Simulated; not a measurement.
# H-capped C nanocrystal (octahedron) (34 atoms): a short ab initio trajectory, part 2 of 3

Wanted: a short trajectory of H-capped C nanocrystal (octahedron) (34 atoms) with its pair distributions.

Kohn-Sham DFT, RPBE+D4, PAW (set soft_2), plane waves.

So far. Step 2 (Single point at the start): The r.m.s. force component of 0.30 eV/Å sets the starting point.

## (3) Dynamics started at 600 K

A Nosé–Hoover thermostat steers the temperature while disturbing the dynamics little. The time step is 0.5 fs, short enough for the stretching of bonds to hydrogen.

Contents of input.yaml:

```yaml
crystal:
  lattice:
    - [15.71737, 0.0, 0.0]
    - [0.0, 15.71737, 0.0]
    - [0.0, 0.0, 15.71737]
  atoms:
    [... the 34 atom lines of step 2 ...]
kpoints:
  mp_grid: { grid: [1, 1, 1] }
hamiltonian:
  xc: rpbe
  dispersion: d4
scf:
  occupations: { method: gaussian, width: 0.05 }
output:
  forces: true
md:
  timestep: 0.5
  n_steps: 400
  ensemble: nvt_nose_hoover
  temperature: 600
  initial_velocities: maxwell_boltzmann
  seed: 5033
```

Started as:

```console
dft run input.yaml --threads 4 --pin off --max-ram 8192MiB --backend cpu --events-out ev --progress --plain --runs-dir out
```

Numbers of over 12 decimals in the logs are rounded to 6 here.

The program printed:

```text
Warning: md: disabling space-group detection — thermal motion breaks the input geometry's symmetry, so no spatial operation reduces the k-mesh or symmetrises the density; time reversal is kept, so that k and −k are solved as one point where they differ and the mesh holds both, and exact exchange and, on two spinor components, a DFT+U term hold to it where the run has them: [...]
[...]
Crystal: 34 atoms, lattice volume = 3882.752 Å³
Basis set: ecut = 420 eV, 75925 PW (Γ), exchange–correlation on 216×216×216 points (8 copies of the dense FFT grid, shifted against one another)
Bands: 72, of which v1, the nominal top of the filled ones, is band 38 counted from 1 (37 counted from 0)
Symmetry: 1 space group operations
k-points: 1
[...]
SCF iter   1: F=—  HF=-3860.460310 eV  |F-HF|=—  |Δ(HF+E_count)|=         —  Δρ=2.14e-3  dr2=3.82e-1  ethr=1.77e-3  ⟨swp⟩=11.0  Hψ=498  notcnv=0  defer=14
[...]
SCF iter   8: F=-3860.307206 eV  HF=-3860.307206 eV  |F-HF|=5.35e-8  |Δ(HF+E_count)|=   2.21e-7  Δρ=6.39e-7  dr2=6.84e-9  ethr=4.47e-11  ⟨swp⟩=4.0  Hψ=189  notcnv=0
SCF 1 converged in 8 iterations: F = -3860.307206 eV  dr2 = 6.84e-9
[...]
md step     0: t =     0.00 fs  T =   600.0 K  F+E_penalty+E_count = -3860.30720639 eV  E_kin = 2.559348 eV  conserved = -3857.74785841 eV  (8 SCF iters)
[... from here on, the SCF cycles and remarks between the steps are left out ...]
md step     1: t =     0.50 fs  T =   589.2 K  F+E_penalty+E_count = -3860.26009178 eV  E_kin = 2.513238 eV  conserved = -3857.74685376 eV  (7 SCF iters, 3 dispersion substeps)
md step     2: t =     1.00 fs  T =   554.6 K  F+E_penalty+E_count = -3860.11001407 eV  E_kin = 2.365610 eV  conserved = -3857.74440773 eV  (7 SCF iters, 3 dispersion substeps)
md step     3: t =     1.50 fs  T =   504.6 K  F+E_penalty+E_count = -3859.89383865 eV  E_kin = 2.152377 eV  conserved = -3857.74147645 eV  (7 SCF iters, 3 dispersion substeps)
md step     4: t =     2.00 fs  T =   449.5 K  F+E_penalty+E_count = -3859.65652392 eV  E_kin = 1.917545 eV  conserved = -3857.73902028 eV  (7 SCF iters, 3 dispersion substeps)
md step     5: t =     2.50 fs  T =   398.2 K  F+E_penalty+E_count = -3859.43629082 eV  E_kin = 1.698748 eV  conserved = -3857.73763023 eV  (4 SCF iters, 3 dispersion substeps)
md step     6: t =     3.00 fs  T =   355.9 K  F+E_penalty+E_count = -3859.25527124 eV  E_kin = 1.518083 eV  conserved = -3857.73734404 eV  (4 SCF iters, 3 dispersion substeps)
md step     7: t =     3.50 fs  T =   323.8 K  F+E_penalty+E_count = -3859.11852275 eV  E_kin = 1.380996 eV  conserved = -3857.73777221 eV  (4 SCF iters, 3 dispersion substeps)
md step     8: t =     4.00 fs  T =   300.4 K  F+E_penalty+E_count = -3859.01961271 eV  E_kin = 1.281534 eV  conserved = -3857.73843852 eV  (3 SCF iters, 3 dispersion substeps)
md step     9: t =     4.50 fs  T =   283.5 K  F+E_penalty+E_count = -3858.94773971 eV  E_kin = 1.209161 eV  conserved = -3857.73907617 eV  (3 SCF iters, 3 dispersion substeps)
md step    10: t =     5.00 fs  T =   270.3 K  F+E_penalty+E_count = -3858.89206010 eV  E_kin = 1.153037 eV  conserved = -3857.73968139 eV  (7 SCF iters, 3 dispersion substeps)
md step    11: t =     5.50 fs  T =   258.5 K  F+E_penalty+E_count = -3858.84230405 eV  E_kin = 1.102791 eV  conserved = -3857.74035730 eV  (3 SCF iters, 3 dispersion substeps)
md step    12: t =     6.00 fs  T =   245.6 K  F+E_penalty+E_count = -3858.78774350 eV  E_kin = 1.047683 eV  conserved = -3857.74111159 eV  (3 SCF iters, 3 dispersion substeps)
md step    13: t =     6.50 fs  T =   229.1 K  F+E_penalty+E_count = -3858.71751532 eV  E_kin = 0.977075 eV  conserved = -3857.74171660 eV  (3 SCF iters, 3 dispersion substeps)
md step    14: t =     7.00 fs  T =   207.3 K  F+E_penalty+E_count = -3858.62437033 eV  E_kin = 0.884178 eV  conserved = -3857.74170406 eV  (4 SCF iters, 3 dispersion substeps)
md step    15: t =     7.50 fs  T =   181.2 K  F+E_penalty+E_count = -3858.51161179 eV  E_kin = 0.772768 eV  conserved = -3857.74059272 eV  (4 SCF iters, 3 dispersion substeps)
md step    16: t =     8.00 fs  T =   155.5 K  F+E_penalty+E_count = -3858.39966176 eV  E_kin = 0.663310 eV  conserved = -3857.73833016 eV  (3 SCF iters, 3 dispersion substeps)
md step    17: t =     8.50 fs  T =   138.8 K  F+E_penalty+E_count = -3858.32572124 eV  E_kin = 0.592223 eV  conserved = -3857.73570169 eV  (3 SCF iters, 3 dispersion substeps)
md step    18: t =     9.00 fs  T =   140.5 K  F+E_penalty+E_count = -3858.33100787 eV  E_kin = 0.599251 eV  conserved = -3857.73419747 eV  (3 SCF iters, 3 dispersion substeps)
md step    19: t =     9.50 fs  T =   165.5 K  F+E_penalty+E_count = -3858.43833520 eV  E_kin = 0.705988 eV  conserved = -3857.73507161 eV  (4 SCF iters, 3 dispersion substeps)
md step    20: t =    10.00 fs  T =   210.7 K  F+E_penalty+E_count = -3858.63391635 eV  E_kin = 0.898751 eV  conserved = -3857.73826939 eV  (7 SCF iters, 3 dispersion substeps)
md step    21: t =    10.50 fs  T =   264.9 K  F+E_penalty+E_count = -3858.86851223 eV  E_kin = 1.129790 eV  conserved = -3857.74233791 eV  (4 SCF iters, 3 dispersion substeps)
md step    22: t =    11.00 fs  T =   313.6 K  F+E_penalty+E_count = -3859.07898539 eV  E_kin = 1.337800 eV  conserved = -3857.74545857 eV  (4 SCF iters, 3 dispersion substeps)
md step    23: t =    11.50 fs  T =   345.6 K  F+E_penalty+E_count = -3859.21566226 eV  E_kin = 1.474178 eV  conserved = -3857.74653976 eV  (4 SCF iters, 3 dispersion substeps)
md step    24: t =    12.00 fs  T =   356.3 K  F+E_penalty+E_count = -3859.25951187 eV  E_kin = 1.519882 eV  conserved = -3857.74555169 eV  (3 SCF iters, 3 dispersion substeps)
[...]
md step   393: t =   196.50 fs  T =   488.6 K  F+E_penalty+E_count = -3858.65154073 eV  E_kin = 2.084239 eV  conserved = -3857.73846125 eV  (4 SCF iters, 3 dispersion substeps)
md step   394: t =   197.00 fs  T =   473.3 K  F+E_penalty+E_count = -3858.57998781 eV  E_kin = 2.018725 eV  conserved = -3857.73675552 eV  (3 SCF iters, 3 dispersion substeps)
md step   395: t =   197.50 fs  T =   456.2 K  F+E_penalty+E_count = -3858.50160942 eV  E_kin = 1.945922 eV  conserved = -3857.73536580 eV  (3 SCF iters, 3 dispersion substeps)
md step   396: t =   198.00 fs  T =   441.9 K  F+E_penalty+E_count = -3858.43582840 eV  E_kin = 1.884875 eV  conserved = -3857.73467898 eV  (4 SCF iters, 3 dispersion substeps)
md step   397: t =   198.50 fs  T =   432.6 K  F+E_penalty+E_count = -3858.39234141 eV  E_kin = 1.845285 eV  conserved = -3857.73472782 eV  (3 SCF iters, 3 dispersion substeps)
md step   398: t =   199.00 fs  T =   428.2 K  F+E_penalty+E_count = -3858.37024744 eV  E_kin = 1.826520 eV  conserved = -3857.73528890 eV  (3 SCF iters, 3 dispersion substeps)
md step   399: t =   199.50 fs  T =   426.8 K  F+E_penalty+E_count = -3858.36122759 eV  E_kin = 1.820647 eV  conserved = -3857.73601131 eV  (4 SCF iters, 3 dispersion substeps)
md step   400: t =   200.00 fs  T =   426.1 K  F+E_penalty+E_count = -3858.35480540 eV  E_kin = 1.817543 eV  conserved = -3857.73655978 eV  (8 SCF iters, 3 dispersion substeps)
SCF converged after 8 iterations
Free energy (F): -3858.354805 eV
[...]
Internal energy: -3858.354805 eV  (E = F + TS)
E sigma→0 (E₀):  -3858.354805 eV
Fermi energy:    -2.974028 eV
[...]
--- Forces (eV/Å), atoms counted from 1 ---
  atom   1  C      0.96338774    -0.23174442     1.15705790
  atom   2  C      1.12747291    -0.50742376     0.90624375
  atom   3  C     -1.39057640    -0.15094273     0.29617504
  atom   4  C     -1.45545703    -0.35292002    -0.02990099
  atom   5  C     -1.22343603    -0.79751258     0.01007275
  atom   6  C     -3.25364134     0.72881051    -2.58342265
  atom   7  C      0.76289142     0.62849784    -0.03374480
  atom   8  C      3.33971787    -1.12186685     0.30930596
  atom   9  C      1.23055921    -0.47233030     0.03072319
  atom  10  C     -0.08583277     0.78875867    -0.16650916
  atom  11  C     -0.48796278    -1.69507235    -0.77396854
  atom  12  C      1.43818766     0.39973491     1.23848733
  atom  13  C     -0.53235865    -0.18184995     3.71030868
  atom  14  C     -1.28016367    -0.81078200    -1.06891156
[...]
atom  33  H      0.00385887     0.02304007    -0.92948290
  atom  34  H      0.04479321     0.55317741     0.62424100
  max |Σ_I F_I| component: 2.14e-5 eV/Å
--- MD trajectory: 400 steps, t = 0.0 → 200.0 fs ---
  final state: T = 426.1 K   F+E_penalty+E_count = -3858.35480540 eV   E_kin = 1.817543 eV
  conserved energy: peak-to-peak 1.397e-2 eV (4.108e-4 eV/atom) over 200.0 fs
```

It took 25 min on 4 threads of Arm Neoverse V2, shared host; peak memory 1.9 GiB; 1.6 h of CPU time.

The program notes that it switched symmetry off.

The trajectory, sampled:

| time (fs) | T (K) | potential (meV/atom) | conserved (meV/atom) |
| --- | --- | --- | --- |
| 0.0 | 600 | 0.0 | 0.00 |
| 13.5 | 310 | 36.9 | 0.27 |
| 26.5 | 241 | 46.6 | 0.30 |
| 40.0 | 333 | 36.7 | 0.20 |
| 53.5 | 362 | 35.5 | 0.18 |
| 66.5 | 278 | 49.1 | 0.38 |
| 80.0 | 412 | 35.3 | 0.12 |
| 93.5 | 339 | 47.4 | 0.29 |
| 106.5 | 354 | 48.0 | 0.35 |
| 120.0 | 352 | 50.6 | 0.28 |
| 133.5 | 447 | 41.1 | 0.22 |
| 146.5 | 436 | 44.6 | 0.29 |
| 160.0 | 413 | 49.9 | 0.27 |
| 173.5 | 408 | 53.5 | 0.29 |
| 186.5 | 369 | 61.4 | 0.41 |
| 200.0 | 426 | 57.4 | 0.33 |

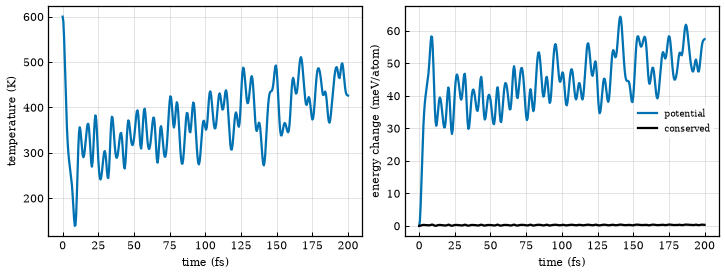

Temperature and energies against time.

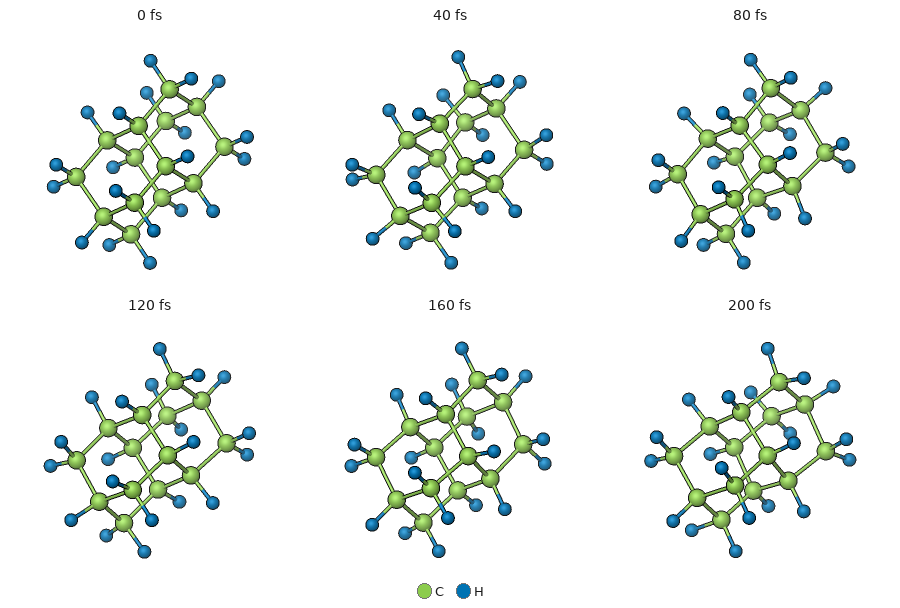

6 frames of the run.

Mean square displacement from the first frame to the last: C 0.088 Å², H 0.19 Å².

Positions (Å) and forces (eV/Å) at 200.0 fs:

```xyz
34
Lattice="15.717 0.000 0.000 0.000 15.717 0.000 0.000 0.000 15.717" Properties=species:S:1:pos:R:3:forces:R:3 pbc="T T T"
C     6.299    6.451    6.829    0.963   -0.232    1.157
C     5.537    7.392    7.767    1.127   -0.507    0.906
C     6.585    8.345    8.420   -1.391   -0.151    0.296
C     7.401    5.578    7.666   -1.456   -0.353   -0.030
C     8.358    6.633    8.274   -1.223   -0.797    0.010
C     7.104    7.277    5.813   -3.254    0.729   -2.583
C     8.043    8.254    6.427    0.763    0.628   -0.034
C     7.493    7.556    9.269    3.340   -1.122    0.309
C     8.606    8.384    9.991    1.231   -0.472    0.031
C     7.398    9.189    7.428   -0.086    0.789   -0.167
C     8.494   10.119    8.138   -0.488   -1.695   -0.774
C     9.063    7.433    7.155    1.438    0.400    1.238
C    10.163    8.230    7.870   -0.532   -0.182    3.710
C     9.457    9.210    8.959   -1.280   -0.811   -1.069
H     5.601    5.856    6.265   -0.294   -0.802   -0.194
H     4.954    6.847    8.584    0.691    0.487   -0.852
H     4.870    8.074    7.283   -0.904    0.172   -0.925
H     5.914    8.929    9.020   -0.063    1.214    0.790
H     7.878    4.905    6.903   -0.026    0.385    0.634
H     6.939    4.876    8.505    0.606    1.377   -1.520
H     9.120    6.197    8.912    0.269   -0.579    0.046
H     6.244    7.911    5.149    2.022   -1.477    1.310
H     7.585    6.554    5.104   -0.060    0.668    0.277
H     8.549    8.888    5.685   -0.023   -0.139   -0.304
H     7.058    6.859   10.033   -0.238    0.552   -0.627
H     9.331    7.639   10.474   -0.879    0.755   -0.274
H     8.211    9.018   10.803   -0.020    0.084   -0.190
H     6.706    9.865    6.884    0.078   -0.138    0.127
H     7.835   10.848    8.579    0.269    0.639    1.212
H     9.108   10.631    7.394   -0.123    0.186   -0.445
H     9.579    6.827    6.427    0.056   -0.989   -0.319
H    10.741    7.515    8.595   -0.562    0.803   -1.440
H    10.914    8.837    7.378    0.004    0.023   -0.929
H    10.302    9.728    9.392    0.045    0.553    0.624
```

The mean square displacement by time lag:

| time lag (fs) | C (Å²) | H (Å²) |
| --- | --- | --- |
| 0.5 | 2.2e-5 | 2.2e-4 |
| 12.5 | 0.00807 | 0.0508 |
| 21.0 | 0.0123 | 0.0574 |
| 33.5 | 0.0140 | 0.0485 |
| 46.0 | 0.0164 | 0.0737 |
| 54.0 | 0.0195 | 0.0774 |
| 66.5 | 0.0227 | 0.0737 |
| 79.0 | 0.0236 | 0.0703 |
| 87.5 | 0.0257 | 0.0755 |
| 100.0 | 0.0259 | 0.0816 |

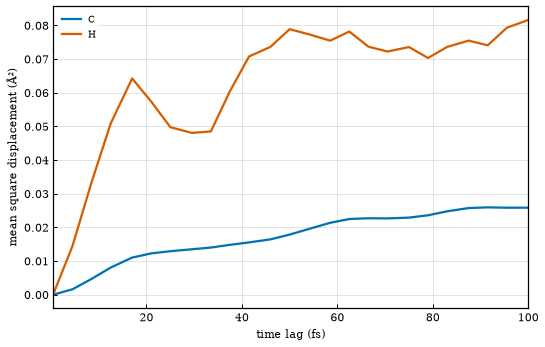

Mean square displacement, plotted against time lag.

The drift taken off is the plain mean over atoms, not the centre of mass, so with hydrogen in the cell the heavy atoms' values at short lags are too large.

Over the second half of 200 fs the temperature averages 412 K with swings of 52 K r.m.s. The conserved energy stays within 0.41 meV/atom, peak to peak. From first frame to last H has the largest mean square displacement, 0.19 Å² at the end; the farthest move is 0.65 Å. The mean temperature of 412 K lies well off the 600 K of the input, so the thermostat hasn't yet brought the run to equilibrium. The run spans 0.20 ps, too short for its means to be equilibrium values.

## (4) Distances and neighbours late in the run

The g(r) is a mean over the second half; what follows it is taken at the last frame.

Bonds before and after, by the cutoffs listed below:

| pair | bonds before | bonds after | mean before (Å) | mean after (Å) | spread before (Å) | spread after (Å) |
| --- | --- | --- | --- | --- | --- | --- |
| H-C | 20 | 20 | 1.089 | 1.115 | 0.001 | 0.046 |
| C-C | 18 | 18 | 1.546 | 1.552 | 0.002 | 0.044 |

Mean of 14 frames; normalised to the volume that the atoms fill. g(r), total and by pair (bins of 0.2 Å):

| r (Å) | total | H-H | H-C | C-C |
| --- | --- | --- | --- | --- |
| 0.90 | 0.03 | 0.00 | 0.05 | 0.00 |
| 1.10 | 5.41 | 0.00 | 11.15 | 0.00 |
| 1.30 | 0.08 | 0.00 | 0.16 | 0.00 |
| 1.50 | 2.29 | 0.00 | 0.00 | 13.50 |
| 1.70 | 0.66 | 1.15 | 0.00 | 1.55 |
| 1.90 | 0.27 | 0.69 | 0.06 | 0.00 |
| 2.10 | 2.17 | 0.17 | 4.37 | 0.00 |
| 2.30 | 1.80 | 1.46 | 2.63 | 0.15 |
| 2.50 | 2.86 | 3.83 | 0.27 | 8.26 |
| 2.70 | 1.59 | 1.69 | 1.75 | 0.96 |
| 2.90 | 1.27 | 0.25 | 1.18 | 3.62 |
| 3.10 | 0.30 | 0.02 | 0.20 | 1.15 |
| 3.30 | 0.50 | 0.00 | 1.03 | 0.00 |
| 3.50 | 1.42 | 0.17 | 2.57 | 0.65 |
| 3.70 | 0.43 | 0.80 | 0.20 | 0.32 |
| 3.90 | 0.94 | 0.76 | 1.15 | 0.72 |
| 4.10 | 0.64 | 0.73 | 0.78 | 0.04 |
| 4.30 | 0.76 | 1.12 | 0.64 | 0.35 |
| 4.50 | 0.27 | 0.31 | 0.20 | 0.36 |
| 4.70 | 0.26 | 0.23 | 0.28 | 0.27 |
| 4.90 | 0.36 | 0.72 | 0.23 | 0.00 |
| 5.10 | 0.28 | 0.58 | 0.17 | 0.00 |
| 5.30 | 0.14 | 0.05 | 0.26 | 0.00 |
| 5.50 | 0.11 | 0.08 | 0.17 | 0.00 |
| 5.70 | 0.06 | 0.14 | 0.03 | 0.00 |
| 5.90 | 0.09 | 0.25 | 0.01 | 0.00 |
| 6.10 | 0.09 | 0.26 | 0.00 | 0.00 |
| 6.30 | 0.03 | 0.09 | 0.00 | 0.00 |

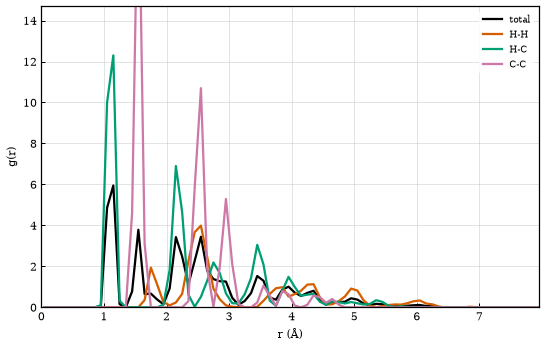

Pair distribution functions, with peaks cut at 14.

Bonds by pair of elements; cutoffs follow the first minimum of g(r), held within bounds set by covalent radii, and pairs that aren't listed don't count as bonded:

| pair A-B | cutoff (Å) | bonds | mean length (Å) | spread (Å) | shortest (Å) | B about A | A about B |
| --- | --- | --- | --- | --- | --- | --- | --- |
| H-C | 1.34 | 20 | 1.11 | 0.046 | 1.07 | 1 | 1.43 |
| C-C | 1.85 | 18 | 1.55 | 0.044 | 1.47 | 2.57 | 2.57 |

How many atoms have how many bonded neighbours:

| element | mean | 1 | 4 |
| --- | --- | --- | --- |
| C | 4 | 0 | 14 |
| H | 1 | 20 | 0 |

Bond angles (no mean is given where the spread exceeds 20°):

| angle | count | mean (°) | spread (°) |
| --- | --- | --- | --- |
| C-C-H | 48 | 110 | 5.5 |
| C-C-C | 30 | 109 | 3.4 |
| H-C-H | 6 | 107 | 0.6 |

Counting bonds as in the table, all C atoms have 4 and all H atoms have 1 bonded neighbour. The C-C-H angle averages 110° with a spread of 6°.

[end of part 2 of 3]

[Logs are printed without paths, hosts, clocks, repeated set-up lines and the standing remarks that a program may print on its own settings, such as how far it seeks lower states.]

[Hosts, paths, dates, database ids (printed as entryN), source tags and the programs' standing remarks are cut or masked in the printed files.]
